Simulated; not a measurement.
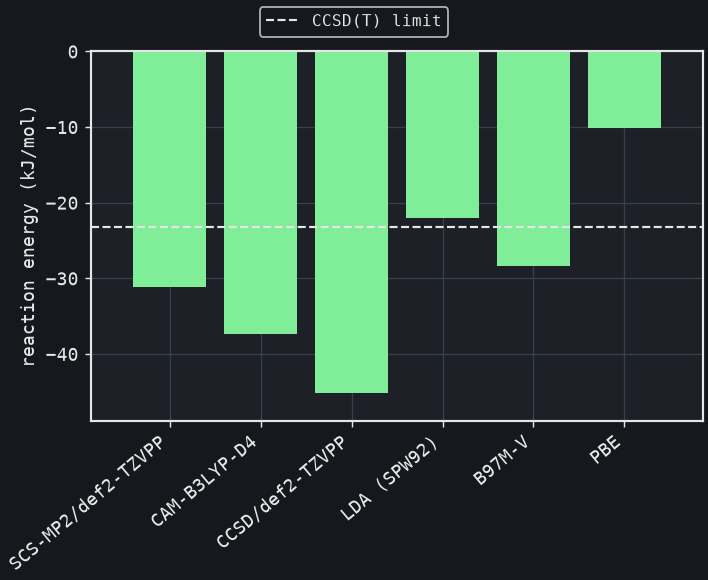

Electronic reaction energy of CH₃IO₃ (OC(O)(O)I) + H₂O (O) → CH₄O₄ (OC(O)(O)O) + HI (I) (SMILES in brackets) at several levels (functionals in def2-TZVPP unless a basis is named), isolated molecules at PBE0-D4 triple-zeta geometries, minima by their frequencies, no zero-point or thermal terms. The line is frozen-core CCSD(T) at the basis limit (MP2 extrapolated from triple and quadruple zeta, plus CCSD(T) less MP2 in a smaller set). No dispersion term is added to PBE. The distance of SCS-MP2/def2-TZVPP and CCSD/def2-TZVPP to the limit includes basis error. Core potentials past Kr. The limit lies 13.5 kJ/mol from CCSD(T)/def2-TZVPP, so the line itself is uncertain by a part of that.

What do zero-point energy and temperature add?

Zero-point change −2.9 kJ/mol; at 298.15 K and 1 bar the CCSD(T) limit plus thermal terms gives an enthalpy of reaction of −28.5 and a free energy of −25.5 kJ/mol (harmonic PBE0-D4 modes, ideal gas).

What range do the values span, the line included?

From −45.2 kJ/mol (CCSD/def2-TZVPP) to −10.1 kJ/mol (PBE).

Note: outer-core shells are correlated without core-valence functions, which makes the correlated values less sure; spin-orbit coupling is left out, and with I it can shift these values.
